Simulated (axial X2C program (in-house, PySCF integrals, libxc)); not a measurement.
## Relativistic diatomic calculation, with input and output: MtLi⁺

MtLi⁺. The reference is closed-shell MtLi; the roots are the vertical energies to take an electron from it, which leaves states of MtLi⁺. The distance is the PBE0 minimum at charge 0. Computed at this level: EOM-IP-CCSD, two-component X2C with atomic mean-field Coulomb and Gaunt terms, Mt dyall-cv3z, Li dyall-cv3z (cores contracted) (axial X2C program (in-house, PySCF integrals, libxc)).

### Input file
```
{"zs": [109, 3], "q": 1, "bas": ["dyall-cv3z", "dyall-cv3z"], "r0": 2.62, "eom": "ip", "rq": 0, "thr": -2.0, "nmax": 95, "grid": [1, 0.96, 1.045, 0.92, 1.09, 1.15]}
```

The line is the task of a batch: nuclear charges, charge, bases, a first guess of the distance and further settings. This report covers the levels named above. The log is that of the reference distance 2.366 Å.

Launched within a batch (the task file carries these settings):
```bash
python <driver script> task.json out
```

### Output
```
two-component X2C + atomic mean field  HF
basis functions 262  fitting functions 1127  grid points 5083
iter        total energy     max residual
   1     -43856.697913369     2.23e+00
   2     -43856.743795287     1.26e-02
   3     -43856.744577185     2.96e-03
   4     -43856.744748972     2.22e-03
   5     -43856.744858507     6.46e-04
   6     -43856.744910786     5.29e-04
   7     -43856.744946028     4.43e-04
   8     -43856.744977948     3.60e-04
   9     -43856.745015514     2.28e-04
  10     -43856.745050708     9.53e-05
  11     -43856.745059005     6.19e-05
  12     -43856.745061067     3.24e-05
  13     -43856.745061370     1.78e-05
  14     -43856.745061435     7.00e-06
  15     -43856.745061447     2.22e-06
  16     -43856.745061448     4.96e-07
converged
one-electron -59149.61188807  Coulomb 15945.38323894  exact exchange -669.19844762  xc functional 0.00000000  nuclear repulsion 73.13649534  atomic mean-field constant -56.45446004
correlated 10  virtual 304  natural virtual 94  E(MP2) -0.327817038  MP2 remainder -0.009664654
iter   CCSD correlation   residual
   1     -0.293779560   1.62e-01
   2     -0.304151962   7.68e-02
   3     -0.308243502   4.41e-02
   4     -0.308355391   1.87e-02
   5     -0.308794101   1.03e-02
   6     -0.308865101   5.11e-03
   7     -0.308876935   2.79e-03
   8     -0.308929626   1.48e-03
   9     -0.308904143   7.77e-04
  10     -0.308915673   3.27e-04
  11     -0.308910496   1.60e-04
  12     -0.308914268   7.34e-05
  13     -0.308914604   3.01e-05
  14     -0.308914545   1.44e-05
  15     -0.308914768   7.99e-06
  16     -0.308914820   4.00e-06
  17     -0.308914863   2.21e-06
  18     -0.308914900   1.20e-06
  19     -0.308914890   6.26e-07
(T) -0.02164430870197687  T1 0.0404  D1 0.0787  max T2 0.096
EOM-IP-CCSD roots
2*Omega      energy/Eh   energy/eV  one-particle weight
    1       0.24507276      6.6688      0.924
    1       0.31075351      8.4560      0.898
    1       0.34647470      9.4281      0.717
    1       0.38780667     10.5528      0.253
    3       0.24107094      6.5599      0.932
    3       0.33852559      9.2118      0.862
    3       0.35231313      9.5869      0.152
    5       0.34764691      9.4600      0.000
```

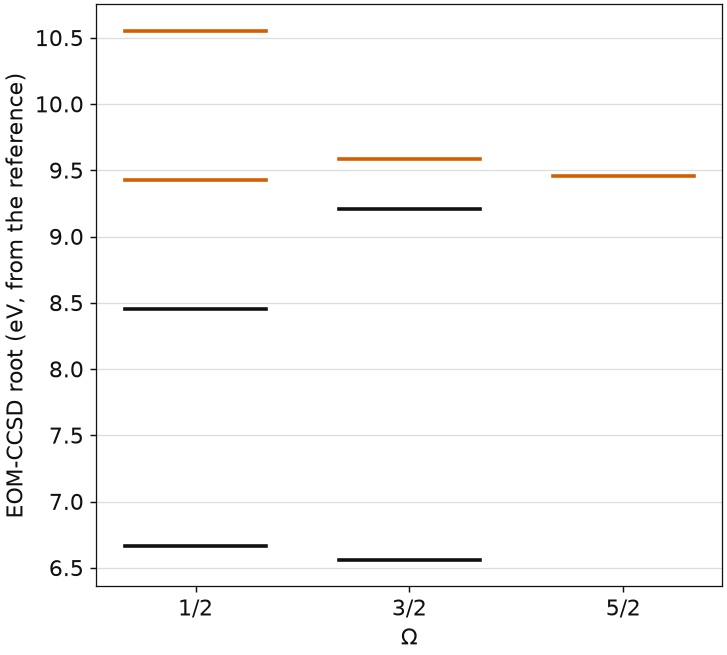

*EOM-CCSD roots by Ω at 2.37 Å; roots whose one-particle weight is under 0.8 have the second colour.*

The lowest has Ω = 3/2 and lies at 6.560 eV, with one-particle weight 0.93. 4 of the 8 roots are less well described at this level.

### Results in brief

- outcome: converged
- HF energy of the reference MtLi: −43856.74506 hartree
- MP2 energy of the reference MtLi: −43857.07288 hartree
- CCSD energy of the reference MtLi (with the MP2 share of the virtual spinors left out of the coupled-cluster step): −43857.06364 hartree
- CCSD(T) energy of the reference MtLi: −43857.08529 hartree
- T1 diagnostic (spinor form; for a closed shell √2 times the usual value): 0.040
- hardware: 1 thread of Arm Neoverse N1, 98 GiB of memory available, shared host
- wall time: 13 s
- peak memory: 0.67 GiB
